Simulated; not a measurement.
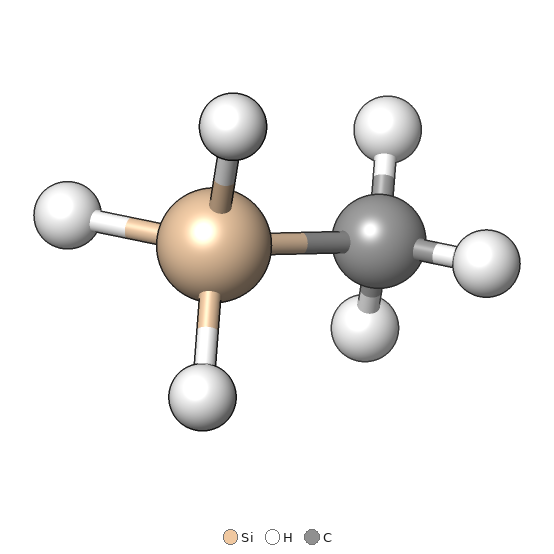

The picture shows a molecular structure as a ball-and-stick model. Every bond is drawn as one stick, whatever its order.

Computed geometry: PBE0-D4/def2-TZVP optimisation.

Describe the molecule.

The molecule is CH₆Si. This geometry has C3v symmetry. Coordination: 1 Si tetrahedral; 1 C tetrahedral.

Timing: the PBE0-D4/def2-TZVP relaxation behind this (8 atoms in its input) took 16 s of wall time on 2 threads (processor not recorded). The program was a development build.
